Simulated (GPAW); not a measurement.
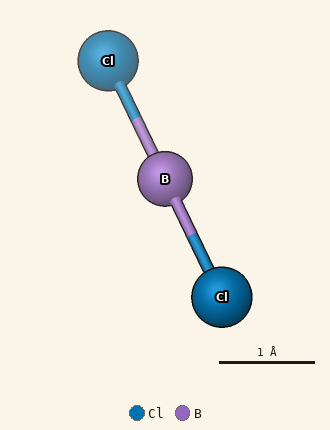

Fig. 1: The input geometry (ball-and-stick view, seen at an oblique angle). Bond lengths as drawn: B–Cl 1.57 Å.

**Molecular dynamics, with input and output: BCl2 (charge +1)**

The run: molecular dynamics of BCl2, charge +1. Method and program: vdW-DF/dzp, RKS, scalar-relativistic datasets (GPAW 26.7.0).

The geometry comes from this level: GFN2-xTB.

### Input file (mol.py)
```python
import numpy as np
from ase import units
from ase.io import read
from ase.md.velocitydistribution import MaxwellBoltzmannDistribution, Stationary, ZeroRotation
from ase.md.verlet import VelocityVerlet
from gpaw import GPAW

system = read('mol.xyz')
system.center(vacuum=4.5)

calc = GPAW(mode='lcao',
            basis='dzp',
            h=0.2,
            xc={'name': 'vdW-DF', 'backend': 'libvdwxc'},
            charge=1,
            occupations={'name': 'fermi-dirac', 'width': 0.02},
            maxiter=100,
            poissonsolver={'name': 'MomentCorrectionPoissonSolver', 'poissonsolver': 'fast', 'moment_corrections': 9},
            symmetry='off',
            txt='mol.txt')
system.calc = calc

rng = np.random.default_rng(185)
MaxwellBoltzmannDistribution(system, temperature_K=100, rng=rng)
Stationary(system)
ZeroRotation(system)
dyn = VelocityVerlet(system, timestep=1.0 * units.fs, trajectory='md.traj', logfile='-')
dyn.run(20)
```

### File mol.xyz
```
3

Cl    -1.238380     0.766480    -0.591300
B      0.000740     0.001360     0.000550
Cl     1.237640    -0.767840     0.590740
```

Hardware: 1 thread of Intel Xeon @ 2.50GHz (Skylake/Cascade Lake), 189 GiB of memory available, shared host.

Launch command:
```bash
python3 -u mol.py | tee mol.out
```

### Output
```
DeprecationWarning: Use thermalize_momenta
Time[ps]      Etot[eV]     Epot[eV]     Ekin[eV]    T[K]
0.0000         -38.1037     -38.1335       0.0298    76.9
0.0010         -38.1037     -38.1340       0.0303    78.2
0.0020         -38.1037     -38.1395       0.0358    92.4
0.0030         -38.1037     -38.1498       0.0461   118.9
0.0040         -38.1038     -38.1647       0.0609   157.0
0.0050         -38.1039     -38.1834       0.0796   205.2
0.0060         -38.1039     -38.2051       0.1012   260.9
0.0070         -38.1040     -38.2284       0.1243   320.6
0.0080         -38.1041     -38.2517       0.1475   380.4
0.0090         -38.1042     -38.2734       0.1692   436.3
0.0100         -38.1043     -38.2923       0.1880   484.8
0.0110         -38.1043     -38.3074       0.2031   523.7
0.0120         -38.1043     -38.3183       0.2140   551.9
0.0130         -38.1043     -38.3250       0.2207   569.2
0.0140         -38.1043     -38.3272       0.2229   574.9
0.0150         -38.1042     -38.3250       0.2208   569.3
0.0160         -38.1042     -38.3187       0.2145   553.2
0.0170         -38.1041     -38.3089       0.2047   527.9
0.0180         -38.1041     -38.2958       0.1917   494.4
0.0190         -38.1041     -38.2800       0.1760   453.7
0.0200         -38.1040     -38.2620       0.1580   407.4
```

### Trajectory as extended XYZ (Å, eV, eV/Å), 21 frames, from step=0 to step=20
```
3
Properties=species:S:1:pos:R:3:forces:R:3 step=0 time_fs=0.0 energy=-38.13353 temperature=76.9
Cl    4.5000    6.0343    4.5000   -2.5061   1.4937  -1.1985
B     5.7391    5.2692    5.0918   -0.0130   0.0146  -0.0056
Cl    6.9760    4.5000    5.6820    2.5212  -1.5037   1.2056
3
Properties=species:S:1:pos:R:3:forces:R:3 step=1 time_fs=1.0 energy=-38.13405 temperature=78.2
Cl    4.5005    6.0351    4.5004   -2.5972   1.5473  -1.2424
B     5.7350    5.2646    5.0891    0.1667  -0.1120   0.0796
Cl    6.9767    4.5007    5.6825    2.4220  -1.4469   1.1575
3
Properties=species:S:1:pos:R:3:forces:R:3 step=2 time_fs=2.0 energy=-38.13954 temperature=92.4
Cl    4.5004    6.0362    4.5004   -2.6403   1.5746  -1.2628
B     5.7310    5.2599    5.0864    0.3330  -0.2177   0.1619
Cl    6.9781    4.5009    5.6833    2.2944  -1.3738   1.0952
3
Properties=species:S:1:pos:R:3:forces:R:3 step=3 time_fs=3.0 energy=-38.14985 temperature=118.9
Cl    4.4995    6.0379    4.5001   -2.6273   1.5717  -1.2562
B     5.7274    5.2550    5.0839    0.4694  -0.2904   0.2268
Cl    6.9801    4.5008    5.6844    2.1496  -1.2912   1.0247
3
Properties=species:S:1:pos:R:3:forces:R:3 step=4 time_fs=4.0 energy=-38.16466 temperature=157.0
Cl    4.4979    6.0399    4.4995   -2.5537   1.5367  -1.2213
B     5.7241    5.2498    5.0816    0.5471  -0.3354   0.2621
Cl    6.9827    4.5003    5.6857    1.9962  -1.2055   0.9510
3
Properties=species:S:1:pos:R:3:forces:R:3 step=5 time_fs=5.0 energy=-38.18342 temperature=205.2
Cl    4.4955    6.0423    4.4985   -2.4180   1.4665  -1.1595
B     5.7214    5.2444    5.0795    0.5642  -0.3439   0.2692
Cl    6.9859    4.4995    5.6873    1.8405  -1.1230   0.8773
3
Properties=species:S:1:pos:R:3:forces:R:3 step=6 time_fs=6.0 energy=-38.20510 temperature=260.9
Cl    4.4926    6.0452    4.4972   -2.2250   1.3614  -1.0752
B     5.7191    5.2386    5.0776    0.5311  -0.3063   0.2569
Cl    6.9895    4.4984    5.6892    1.6881  -1.0488   0.8080
3
Properties=species:S:1:pos:R:3:forces:R:3 step=7 time_fs=7.0 energy=-38.22836 temperature=320.6
Cl    4.4890    6.0484    4.4956   -1.9803   1.2175  -0.9722
B     5.7173    5.2326    5.0760    0.4504  -0.2318   0.2240
Cl    6.9936    4.4970    5.6913    1.5356  -0.9781   0.7413
3
Properties=species:S:1:pos:R:3:forces:R:3 step=8 time_fs=8.0 energy=-38.25165 temperature=380.4
Cl    4.4849    6.0519    4.4937   -1.6942   1.0293  -0.8500
B     5.7160    5.2263    5.0746    0.3293  -0.1349   0.1669
Cl    6.9981    4.4954    5.6935    1.3778  -0.9033   0.6710
3
Properties=species:S:1:pos:R:3:forces:R:3 step=9 time_fs=9.0 energy=-38.27341 temperature=436.3
Cl    4.4803    6.0558    4.4916   -1.3899   0.8122  -0.7122
B     5.7149    5.2200    5.0733    0.1862  -0.0177   0.0994
Cl    7.0030    4.4935    5.6960    1.2149  -0.8154   0.5968
3
Properties=species:S:1:pos:R:3:forces:R:3 step=10 time_fs=10.0 energy=-38.29229 temperature=484.8
Cl    4.4754    6.0598    4.4894   -1.0871   0.5928  -0.5602
B     5.7140    5.2136    5.0721    0.0457   0.1117   0.0360
Cl    7.0082    4.4914    5.6986    1.0410  -0.7119   0.5122
3
Properties=species:S:1:pos:R:3:forces:R:3 step=11 time_fs=11.0 energy=-38.30735 temperature=523.7
Cl    4.4702    6.0640    4.4869   -0.7980   0.3900  -0.3964
B     5.7131    5.2073    5.0709   -0.0806   0.2364  -0.0186
Cl    7.0137    4.4890    5.7014    0.8591  -0.5996   0.4158
3
Properties=species:S:1:pos:R:3:forces:R:3 step=12 time_fs=12.0 energy=-38.31828 temperature=551.9
Cl    4.4647    6.0684    4.4844   -0.5206   0.2007  -0.2363
B     5.7121    5.2013    5.0698   -0.1828   0.3388  -0.0616
Cl    7.0194    4.4866    5.7043    0.6918  -0.4919   0.3259
3
Properties=species:S:1:pos:R:3:forces:R:3 step=13 time_fs=13.0 energy=-38.32500 temperature=569.2
Cl    4.4591    6.0727    4.4818   -0.2331   0.0053  -0.0986
B     5.7110    5.1955    5.0685   -0.2552   0.4230  -0.0940
Cl    7.0254    4.4840    5.7072    0.5172  -0.3891   0.2356
3
Properties=species:S:1:pos:R:3:forces:R:3 step=14 time_fs=14.0 energy=-38.32720 temperature=574.9
Cl    4.4534    6.0771    4.4791    0.0420  -0.1946   0.0148
B     5.7097    5.1901    5.0672   -0.2937   0.4964  -0.1075
Cl    7.0314    4.4812    5.7102    0.3059  -0.2816   0.1304
3
Properties=species:S:1:pos:R:3:forces:R:3 step=15 time_fs=15.0 energy=-38.32498 temperature=569.3
Cl    4.4478    6.0814    4.4765    0.2609  -0.3685   0.1020
B     5.7081    5.1852    5.0658   -0.2980   0.5523  -0.1008
Cl    7.0376    4.4784    5.7133    0.0718  -0.1683   0.0109
3
Properties=species:S:1:pos:R:3:forces:R:3 step=16 time_fs=16.0 energy=-38.31873 temperature=553.2
Cl    4.4422    6.0857    4.4739    0.4422  -0.5073   0.1825
B     5.7062    5.1807    5.0643   -0.2716   0.5879  -0.0765
Cl    7.0437    4.4756    5.7164   -0.1818  -0.0580  -0.1155
3
Properties=species:S:1:pos:R:3:forces:R:3 step=17 time_fs=17.0 energy=-38.30885 temperature=527.9
Cl    4.4367    6.0897    4.4714    0.6131  -0.6259   0.2693
B     5.7041    5.1768    5.0627   -0.2195   0.6026  -0.0413
Cl    7.0499    4.4727    5.7194   -0.4209   0.0416  -0.2273
3
Properties=species:S:1:pos:R:3:forces:R:3 step=18 time_fs=18.0 energy=-38.29584 temperature=494.4
Cl    4.4314    6.0937    4.4689    0.7836  -0.7453   0.3544
B     5.7018    5.1734    5.0611   -0.1446   0.6032   0.0008
Cl    7.0559    4.4699    5.7224   -0.6382   0.1418  -0.3312
3
Properties=species:S:1:pos:R:3:forces:R:3 step=19 time_fs=19.0 energy=-38.28003 temperature=453.7
Cl    4.4264    6.0974    4.4665    0.9398  -0.8611   0.4262
B     5.6994    5.1705    5.0595   -0.0529   0.5969   0.0476
Cl    7.0617    4.4671    5.7253   -0.8560   0.2450  -0.4320
3
Properties=species:S:1:pos:R:3:forces:R:3 step=20 time_fs=20.0 energy=-38.26198 temperature=407.4
Cl    4.4215    6.1008    4.4642    1.0495  -0.9551   0.4729
B     5.6969    5.1682    5.0580    0.0472   0.5838   0.0965
Cl    7.0673    4.4644    5.7280   -1.0805   0.3547  -0.5340
```

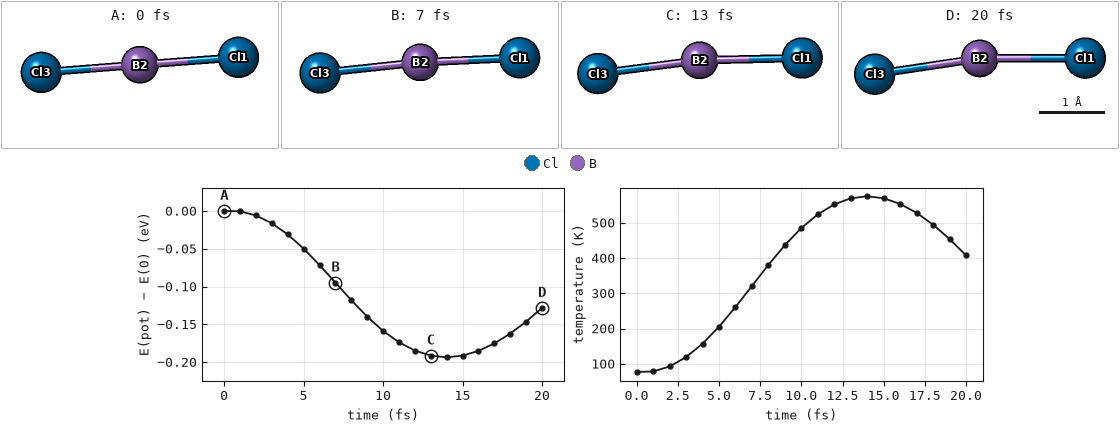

Fig. 2: Frames of the molecular dynamics (ball-and-stick, seen at a tilt) above the curves, on which the letters mark them. The trajectory kept here has 21 frames over 20 fs. The temperature starts at 77 K, ranges from 77 to 575 K and averages 519 K over the second half. The potential energy ends 0.128 eV below its first value. After an unweighted best fit of the last frame on the first, the root-mean-square displacement is 0.11 Å.

### Results in brief

- outcome: finished
- mean temperature over the second half: 519 K
- trajectory: 21 frames kept, 20 fs
- basis functions (step not recorded): 39
- wall time: 11 min
- peak memory: 1 GiB

### Remarks

So short a trajectory is not equilibrated.
